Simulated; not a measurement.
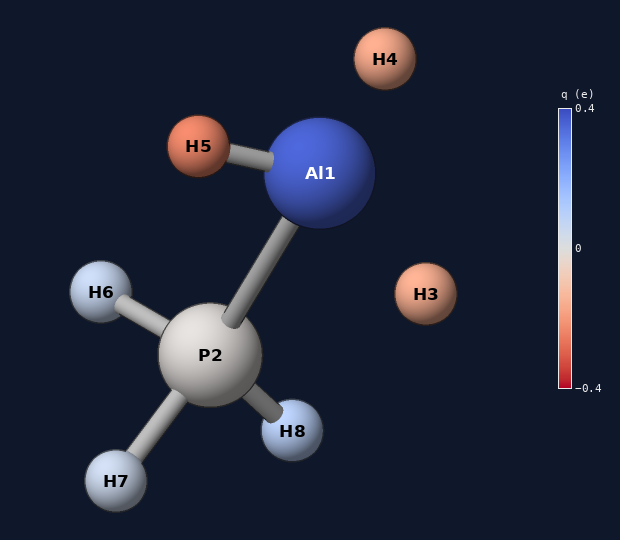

Atoms are coloured by their Mulliken charges. Geometry: atoms displaced at random (about 0.12 Å) from a stationary point of PBE0-D4. Method: RKS PBE-D4/def2-TZVPP.

Give the Mulliken charges atom by atom.

```
atom  value (e)
 Al1       0.35
  P2      −0.01
  H3      −0.15
  H4      −0.16
  H5      −0.23
  H6       0.06
  H7       0.05
  H8       0.10
```

Mulliken values depend strongly on the basis set and can even reverse the polarity of a bond.

Run time: the PBE-D4/def2-TZVPP run behind this (8 atoms in its input) took 1 s on 2 threads (processor not recorded). The program was a development build.
